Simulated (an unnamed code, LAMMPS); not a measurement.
# Glassy 85GeO2-15Li2O (mol %) (78 atoms): cost and accuracy of settings, part 3 of 3

Aim: see how far forces, energy, pressure and gap of glassy 85GeO2-15Li2O (mol %) (78 atoms) move when the settings change, and what each change costs. A setting counts as converged where the r.m.s. difference of forces stays under 1 % of the r.m.s. force.

unnamed code; Kohn-Sham DFT, PBE, PAW (set soft_2), plane waves.

The cell: 22 Ge, 8 Li and 48 O. The quench rate of 100 K/ps far exceeds what a furnace or splat quench reaches. The starting topology of bonds comes from the classical model. Sampling is at Γ alone, for a cell whose shortest periodic width is 10 Å.

So far, spacing of highest filled and lowest empty level: step 9 (the reference in detail) 0.837. Also density (g/cm³): step 9 3.64.

## (10) Local order

These statistics describe the geometry on which the runs were made.

Density 3.64 g/cm³, 14.16 Å³ an atom.

Pair distribution functions g(r), in bins of 0.2 Å:

| r (Å) | total | O-O | O-Ge | O-Li | Ge-Ge | Ge-Li | Li-Li |
| --- | --- | --- | --- | --- | --- | --- | --- |
| 1.60 | 1.09 | 0.00 | 3.14 | 0.00 | 0.00 | 0.00 | 0.00 |
| 1.80 | 3.18 | 0.00 | 9.02 | 0.34 | 0.00 | 0.00 | 0.00 |
| 2.00 | 0.74 | 0.00 | 0.32 | 4.95 | 0.00 | 0.00 | 0.00 |
| 2.20 | 0.12 | 0.00 | 0.00 | 0.95 | 0.00 | 0.00 | 0.00 |
| 2.40 | 0.19 | 0.19 | 0.00 | 0.98 | 0.00 | 0.00 | 0.00 |
| 2.60 | 0.78 | 1.77 | 0.00 | 0.36 | 0.00 | 0.35 | 3.98 |
| 2.80 | 1.46 | 3.48 | 0.05 | 0.29 | 0.00 | 0.93 | 3.38 |
| 3.00 | 1.18 | 2.05 | 0.05 | 1.38 | 0.39 | 2.46 | 3.10 |
| 3.20 | 0.88 | 0.66 | 0.44 | 0.78 | 1.94 | 3.90 | 0.00 |
| 3.40 | 0.92 | 0.56 | 0.47 | 0.59 | 4.16 | 2.38 | 0.00 |
| 3.60 | 0.86 | 0.88 | 0.96 | 0.97 | 0.43 | 0.59 | 0.00 |
| 3.80 | 0.84 | 0.53 | 1.23 | 1.37 | 0.13 | 0.51 | 0.00 |
| 4.00 | 1.09 | 0.67 | 1.70 | 1.00 | 0.79 | 0.94 | 0.87 |
| 4.20 | 1.15 | 0.67 | 1.71 | 1.51 | 1.02 | 0.57 | 0.00 |
| 4.40 | 1.14 | 0.70 | 1.66 | 1.72 | 0.75 | 0.39 | 0.00 |
| 4.60 | 1.06 | 0.72 | 1.56 | 1.01 | 0.86 | 0.69 | 0.67 |
| 4.80 | 0.92 | 0.96 | 0.67 | 1.15 | 1.09 | 1.41 | 0.59 |
| 5.00 | 0.94 | 1.31 | 0.55 | 0.69 | 1.37 | 0.80 | 0.54 |

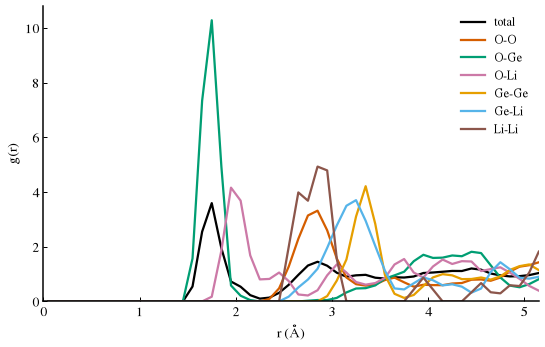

Pair distribution functions, lightly smoothed.

Bonds by pair of elements; cutoffs follow the first minimum of g(r), held within bounds set by covalent radii, and pairs that aren't listed don't count as bonded:

| pair A-B | cutoff (Å) | bonds | mean length (Å) | spread (Å) | shortest (Å) | B about A | A about B |
| --- | --- | --- | --- | --- | --- | --- | --- |
| O-Ge | 2.27 | 90 | 1.74 | 0.065 | 1.63 | 1.88 | 4.09 |
| O-Li | 2.33 | 23 | 2.02 | 0.118 | 1.84 | 0.479 | 2.88 |

The cutoff for O-Li falls short of the minimum of g(r), so counts run low and odd coordinations can be artefacts.

How many atoms have how many bonded neighbours:

| element | mean | 2 | 3 | 4 | 5 |
| --- | --- | --- | --- | --- | --- |
| Ge | 4.09 | 0 | 0 | 20 | 2 |
| Li | 2.88 | 2 | 5 | 1 | 0 |
| O | 2.35 | 32 | 15 | 1 | 0 |

Bond angles (no mean is given where the spread exceeds 20°):

| angle | count | mean (°) | spread (°) |
| --- | --- | --- | --- |
| O-Ge-O | 140 | 109 | 11.8 |
| Ge-O-Ge | 42 | 149 | 14 |
| Ge-O-Li | 36 | 114 | 16.6 |
| O-Li-O | 23 | - | - |
| Li-O-Li | 5 | 91.8 | 10 |

Oxygen atoms by the number of network formers (Si, P, Ge, B, Al, As, Ga) bound to them:

| network formers bound to O | O atoms | per cent |
| --- | --- | --- |
| 0 | 0 | 0 |
| 1 | 6 | 12.5 |
| 2 | 42 | 87.5 |

Network units: each former by its oxygen neighbours and how many of them bridge to another former:

| former | O neighbours | bridging O | atoms |
| --- | --- | --- | --- |
| Ge | 4 | 2 | 1 |
| Ge | 4 | 3 | 4 |
| Ge | 4 | 4 | 15 |
| Ge | 5 | 5 | 2 |

Bond length by coordination (bonds to H left out):

| element | coordination | atoms | mean bond length (Å) |
| --- | --- | --- | --- |
| Ge | 4 | 20 | 1.72 |
| Ge | 5 | 2 | 1.83 |
| Li | 2 | 2 | 1.96 |
| Li | 3 | 5 | 2.02 |
| Li | 4 | 1 | 2.12 |
| O | 2 | 32 | 1.73 |
| O | 3 | 15 | 1.87 |
| O | 4 | 1 | 2.01 |

Rings of the network by King's shortest-path rule, up to 12 atoms, one path for each pair of neighbours; H, halogens, alkali and alkaline-earth atoms are left out, and the last column divides by all other atoms, bonded or not:

| ring size (atoms) | rings | per network atom |
| --- | --- | --- |
| 8 | 4 | 0.057 |
| 10 | 6 | 0.086 |
| 12 | 8 | 0.114 |

First main peaks of g(r), for some of the pairs, lie near 2.8 Å (O-O), 1.7 Å (O-Ge), 2.0 Å (O-Li), 3.3 Å (Ge-Ge) and 3.2 Å (Ge-Li). The O-Ge-O angle averages 109° with a spread of 12°. 88 % of the oxygens bridge two formers (Ge) and 12 % are non-bridging. The commonest Ge unit has 4 oxygens, 4 of them shared with other formers (15 of 22 atoms). Rings of 12 atoms are the most common (44 % of those counted); sizes run from 8 to 12, where the search stops.

The surroundings of O51, whose charge lies farthest from its element's mean, nearest first, numbered as they follow in the input and with coordinates relative to it.

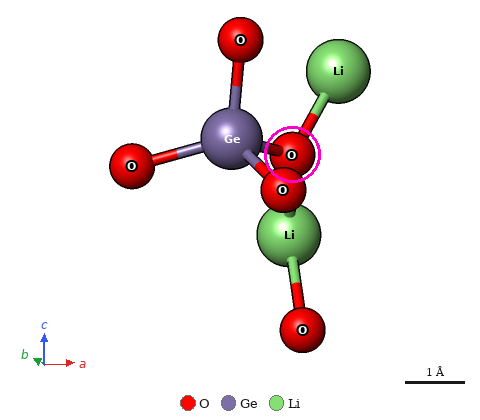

The atoms of the table, within 3.0 Å (arrows a, b, c point along x, y, z); some may hide others; the central atom is ringed.

| atom | x | y | z | distance (Å) | bonds | Löwdin charge (e) | Fx | Fy | Fz (eV/Å) |
| --- | --- | --- | --- | --- | --- | --- | --- | --- | --- |
| O51 | 0.00 | 0.00 | 0.00 | 0.00 | 3 | -1.00 | 1.29 | 2.41 | -0.62 |
| Ge14 | -1.31 | -0.97 | 0.45 | 1.69 | 4 | 1.56 | 0.15 | 1.61 | -0.70 |
| Li27 | 1.01 | 0.84 | 1.28 | 1.84 | 2 | 0.82 | -0.31 | -0.12 | -0.11 |
| Li29 | 0.26 | 1.27 | -1.55 | 2.02 | 3 | 0.81 | -0.35 | -0.49 | 0.60 |
| O56 | -0.77 | -2.44 | -0.25 | 2.57 | 3 | -0.82 | -1.05 | -3.10 | -1.29 |
| O77 | -1.17 | -1.06 | 2.15 | 2.67 | 2 | -0.78 | -0.29 | 1.01 | 1.99 |
| O42 | -2.91 | -0.43 | -0.04 | 2.94 | 4 | -0.87 | -1.95 | -0.39 | -0.15 |
| O61 | 0.13 | -0.20 | -2.98 | 2.99 | 3 | -0.80 | 2.09 | 0.27 | 1.72 |

The column of bonds counts only the pairs O-Ge within 2.27 Å, O-Li within 2.33 Å; other neighbours, such as metal atoms beside each other in a compound, aren't counted, and periodic images can show an atom twice.

## (11) Results

```
free energy per atom                             : -1581.5489 eV/atom
pressure                                         : 8.118 GPa
r.m.s. force component                           : 1.149 eV/Å
gap (highest filled to lowest empty level) : 0.8367 eV
wall time of the 5 DFT runs                      : 4.2 min
```

No finished run tests a higher cutoff or a denser k-mesh on its own, so convergence there is open. Of the numerical variants, cutoff 350 eV (1.4 %) and cutoff 250 eV (20 %) lie over 1 %. Among the changes of functional, dispersion, potentials or spin set against this reference, functional LDA moves the forces most, by 206 meV/Å r.m.s. (18 %).

The highest filled and lowest empty levels differ by 0.837 eV (at Γ alone); a semilocal functional tends to put such gaps too low. In a disordered cell it changes from sample to sample, and tail or defect levels can set it. 88 % of the oxygens bridge two formers (Ge) and 12 % are non-bridging.

Caveats: The force components of 1.1 eV/Å r.m.s. come partly from thermal motion and partly from the difference between the classical potential and DFT. The stress is far from hydrostatic: its diagonal is 6.7, 7.4, 10.2 GPa, compression counted positive. The classical run held zero pressure, yet DFT finds 8.1 GPa in this frame, which points to a density or bond lengths far off those of this functional.

Measured cost of this study's runs, whether or not they are used above (Li4Ge11O24, 78 atoms), on shared hosts:

| program | run | level | k-mesh | cutoff | hardware | wall time |
| --- | --- | --- | --- | --- | --- | --- |
| unnamed code | SCF and DOS | PBE | 1×1×1 | 420 eV | 4 threads of Arm Neoverse N1 | 38 s |
| unnamed code | SCF and DOS | r2SCAN | 1×1×1 | 500 eV | 4 threads of Arm Neoverse N1 | 2.1 min |
| unnamed code | SCF and DOS | PBE | 1×1×1 | 350 eV | 4 threads of Arm Neoverse N1 | 34 s |
| unnamed code | SCF and DOS | LDA | 1×1×1 | 420 eV | 4 threads of Arm Neoverse N1 | 35 s |
| unnamed code | SCF and DOS (altered settings) | PBE | 1×1×1 | 250 eV | 4 threads of Arm Neoverse N1 | 18 s |

[Logs are printed without paths, hosts, clocks, repeated set-up lines and the standing remarks that a program may print on its own settings, such as how far it seeks lower states.]

[Hosts, paths, dates, database ids (printed as entryN), source tags and the programs' standing remarks are cut or masked in the printed files.]
